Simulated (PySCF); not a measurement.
# Pr (+4): ligand-field states

Aim: compute the ligand-field states of Pr (+4).

Computed with PySCF 2.14.0 and routines of our own; the level stands in each step. Atoms count from 0.

### 1 The system as given

1 atom, charge 4, states of the metal's open shell are computed; geometry from: free ion.

### 2 Ligand-field states: state-averaged CASSCF

The job: settings as JSON, then the geometry in Å.

```
{"job": {"kind": "lf", "basis": {"metal": "x2c-TZVPall", "ligand": "x2c-SVPall"}, "nevpt": true}, "charge": 4, "metal": "Pr", "open_shell": "f1"}
Pr     0.000000     0.000000     0.000000
```

With the program's defaults for keys left out, this is: state-averaged CASSCF of the metal f shell, SC-NEVPT2 on the averaged canonical orbitals, state-interaction spin-orbit coupling.

Launch:

```
OMP_NUM_THREADS=1 python lf_run.py task.json out
```

One launch serves the whole session: the jobs run in the order shown.

The program printed:

```text
basis functions 104, electrons 55, active (1e, 7o)
stage 1: DIIS on the effective Fock matrix, level shift 0.30
cycle   1  E = -9225.9704904261  dE = -9.226e+03  max|g| = 5.290e+00
cycle   2  E = -9230.4902947969  dE = -4.520e+00  max|g| = 1.439e+00
cycle   3  E = -9230.7923931407  dE = -3.021e-01  max|g| = 3.688e-01
cycle   4  E = -9230.8139142427  dE = -2.152e-02  max|g| = 2.786e-02
cycle   5  E = -9230.8142402316  dE = -3.260e-04  max|g| = 6.040e-03
cycle   6  E = -9230.8142614830  dE = -2.125e-05  max|g| = 1.676e-03
cycle   7  E = -9230.8142631732  dE = -1.690e-06  max|g| = 4.359e-04
cycle   8  E = -9230.8142632694  dE = -9.615e-08  max|g| = 1.358e-04
cycle   9  E = -9230.8142632745  dE = -5.166e-09  max|g| = 2.662e-05
cycle  10  E = -9230.8142632749  dE = -4.129e-10  max|g| = 8.698e-06
converged average energy = -9230.8142632749

 mult deg   label        CASSCF/cm-1   NEVPT2/cm-1
   2   7   2F                  0.0           0.0

spin-orbit levels / cm-1
      0.00  x6  2F 1.00
   3156.82  x8  2F 1.00
```

It took 6.8 s on 1 thread of Intel Xeon 6975P-C, shared host; peak memory 0.25 GiB.

From this job:

```csv
quantity,value
spin-orbit constant ζ,902 cm⁻¹
```

Powder susceptibility:

```csv
T (K),χT (cm³ K/mol),μ(eff)
2,0.803,2.54
5,0.803,2.54
10,0.804,2.54
20,0.804,2.54
30,0.804,2.54
50,0.805,2.54
75,0.806,2.54
100,0.806,2.54
150,0.808,2.54
200,0.810,2.54
250,0.811,2.55
300,0.813,2.55
```

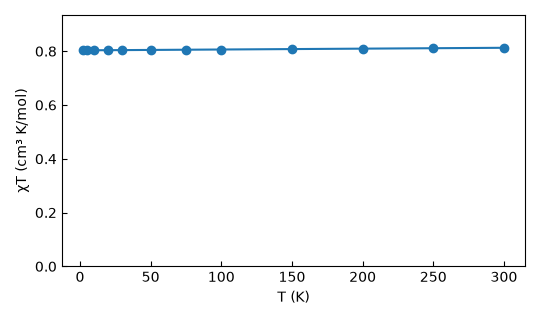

χT against temperature.

### 3 Ligand-field states: state-averaged CASSCF (soc bare)

The job: settings as JSON, then the geometry in Å.

```
{"job": {"kind": "lf", "basis": {"metal": "x2c-TZVPall", "ligand": "x2c-SVPall"}, "nevpt": true, "soc": "bare"}, "charge": 4, "metal": "Pr", "open_shell": "f1"}
Pr     0.000000     0.000000     0.000000
```

Level: state-averaged CASSCF of the metal f shell, SC-NEVPT2 on the averaged canonical orbitals, state-interaction spin-orbit coupling.

The program printed:

```text
basis functions 104, electrons 55, active (1e, 7o)
stage 1: DIIS on the effective Fock matrix, level shift 0.30
cycle   1  E = -9225.9704904261  dE = -9.226e+03  max|g| = 5.290e+00
cycle   2  E = -9230.4902947969  dE = -4.520e+00  max|g| = 1.439e+00
cycle   3  E = -9230.7923931407  dE = -3.021e-01  max|g| = 3.688e-01
cycle   4  E = -9230.8139142427  dE = -2.152e-02  max|g| = 2.786e-02
cycle   5  E = -9230.8142402316  dE = -3.260e-04  max|g| = 6.040e-03
cycle   6  E = -9230.8142614830  dE = -2.125e-05  max|g| = 1.676e-03
cycle   7  E = -9230.8142631732  dE = -1.690e-06  max|g| = 4.359e-04
cycle   8  E = -9230.8142632694  dE = -9.615e-08  max|g| = 1.358e-04
cycle   9  E = -9230.8142632745  dE = -5.166e-09  max|g| = 2.662e-05
cycle  10  E = -9230.8142632749  dE = -4.129e-10  max|g| = 8.698e-06
converged average energy = -9230.8142632749

 mult deg   label        CASSCF/cm-1   NEVPT2/cm-1
   2   7   2F                  0.0           0.0

spin-orbit levels / cm-1
      0.00  x6  2F 1.00
   6705.65  x8  2F 1.00
```

Wall time 3.4 s (1 thread of Intel Xeon 6975P-C, shared host); peak memory 0.26 GiB.

From this job:

```csv
quantity,value
spin-orbit constant ζ,1916 cm⁻¹
```

Powder susceptibility:

```csv
T (K),χT (cm³ K/mol),μ(eff)
2,0.803,2.54
20,0.804,2.54
100,0.805,2.54
300,0.808,2.54
```

### 4 Ligand-field states: state-averaged CASSCF (freeze False)

The job: settings as JSON, then the geometry in Å.

```
{"job": {"kind": "lf", "basis": {"metal": "x2c-TZVPall", "ligand": "x2c-SVPall"}, "nevpt": true, "freeze": false}, "charge": 4, "metal": "Pr", "open_shell": "f1"}
Pr     0.000000     0.000000     0.000000
```

Level: state-averaged CASSCF of the metal f shell, SC-NEVPT2 on the averaged canonical orbitals, state-interaction spin-orbit coupling.

The program printed:

```text
basis functions 104, electrons 55, active (1e, 7o)
stage 1: DIIS on the effective Fock matrix, level shift 0.30
cycle   1  E = -9225.9704904261  dE = -9.226e+03  max|g| = 5.290e+00
cycle   2  E = -9230.4902947969  dE = -4.520e+00  max|g| = 1.439e+00
cycle   3  E = -9230.7923931407  dE = -3.021e-01  max|g| = 3.688e-01
cycle   4  E = -9230.8139142427  dE = -2.152e-02  max|g| = 2.786e-02
cycle   5  E = -9230.8142402316  dE = -3.260e-04  max|g| = 6.040e-03
cycle   6  E = -9230.8142614830  dE = -2.125e-05  max|g| = 1.676e-03
cycle   7  E = -9230.8142631732  dE = -1.690e-06  max|g| = 4.359e-04
cycle   8  E = -9230.8142632694  dE = -9.615e-08  max|g| = 1.358e-04
cycle   9  E = -9230.8142632745  dE = -5.166e-09  max|g| = 2.662e-05
cycle  10  E = -9230.8142632749  dE = -4.129e-10  max|g| = 8.698e-06
converged average energy = -9230.8142632749

 mult deg   label        CASSCF/cm-1   NEVPT2/cm-1
   2   7   2F                  0.0           0.0

spin-orbit levels / cm-1
      0.00  x6  2F 1.00
   3156.82  x8  2F 1.00
```

Run time: 5.9 s. Hardware: 1 thread of Intel Xeon 6975P-C, shared host; peak memory 0.25 GiB.

In short:

```csv
quantity,value
spin-orbit constant ζ,902 cm⁻¹
```

Powder susceptibility:

```csv
T (K),χT (cm³ K/mol),μ(eff)
2,0.803,2.54
20,0.804,2.54
100,0.806,2.54
300,0.813,2.55
```

### 5 Ligand-field states: state-averaged CASSCF (avg hs)

The job: settings as JSON, then the geometry in Å.

```
{"job": {"kind": "lf", "basis": {"metal": "x2c-TZVPall", "ligand": "x2c-SVPall"}, "nevpt": true, "avg": "hs"}, "charge": 4, "metal": "Pr", "open_shell": "f1"}
Pr     0.000000     0.000000     0.000000
```

Method: state-averaged CASSCF of the metal f shell, SC-NEVPT2 on the averaged canonical orbitals, state-interaction spin-orbit coupling.

The program printed:

```text
basis functions 104, electrons 55, active (1e, 7o)
stage 1: DIIS on the effective Fock matrix, level shift 0.30
cycle   1  E = -9225.9704904261  dE = -9.226e+03  max|g| = 5.290e+00
cycle   2  E = -9230.4902947969  dE = -4.520e+00  max|g| = 1.439e+00
cycle   3  E = -9230.7923931407  dE = -3.021e-01  max|g| = 3.688e-01
cycle   4  E = -9230.8139142427  dE = -2.152e-02  max|g| = 2.786e-02
cycle   5  E = -9230.8142402316  dE = -3.260e-04  max|g| = 6.040e-03
cycle   6  E = -9230.8142614830  dE = -2.125e-05  max|g| = 1.676e-03
cycle   7  E = -9230.8142631732  dE = -1.690e-06  max|g| = 4.359e-04
cycle   8  E = -9230.8142632694  dE = -9.615e-08  max|g| = 1.358e-04
cycle   9  E = -9230.8142632745  dE = -5.166e-09  max|g| = 2.662e-05
cycle  10  E = -9230.8142632749  dE = -4.129e-10  max|g| = 8.698e-06
converged average energy = -9230.8142632749

 mult deg   label        CASSCF/cm-1   NEVPT2/cm-1
   2   7   2F                  0.0           0.0

spin-orbit levels / cm-1
      0.00  x6  2F 1.00
   3156.82  x8  2F 1.00
```

Run time: 3.3 s. Hardware: 1 thread of Intel Xeon 6975P-C, shared host; peak memory 0.25 GiB.

From this job:

```csv
quantity,value
spin-orbit constant ζ,902 cm⁻¹
```

Powder susceptibility:

```csv
T (K),χT (cm³ K/mol),μ(eff)
2,0.803,2.54
20,0.804,2.54
100,0.806,2.54
300,0.813,2.55
```

### 6 The runs side by side

From the NEVPT2 states (cm⁻¹; the spread is that of the fitted one-electron ligand-field levels):

```csv
step,setting,ground state,next state,orbital spread,ζ,"μ(eff), 300 K"
2,as given,2F,–,0,902,2.55
3,soc bare,2F,–,0,1916,2.54
4,freeze False,2F,–,0,902,2.55
5,avg hs,2F,–,0,902,2.55
```

### 7 Outcome

| quantity | value |
| --- | --- |
| spin-orbit constant ζ (step 2, state-averaged CASSCF) | 902 cm⁻¹ |
| ground multiplicity, μ(eff) at 300 K (step 2, free ion) | 2, 2.55 μB |
| ground multiplicity, μ(eff) at 300 K (step 3, free ion) | 2, 2.54 μB |
| ground multiplicity, μ(eff) at 300 K (step 4, free ion) | 2, 2.55 μB |
| ground multiplicity, μ(eff) at 300 K (step 5, free ion) | 2, 2.55 μB |

In step 2, χT goes from 0.80 at 2 K to 0.81 cm³ K/mol at 300 K: nearly flat, so one level governs the whole range. The bare spin-orbit operator lacks the screening by other electrons, so its ζ comes out too large.
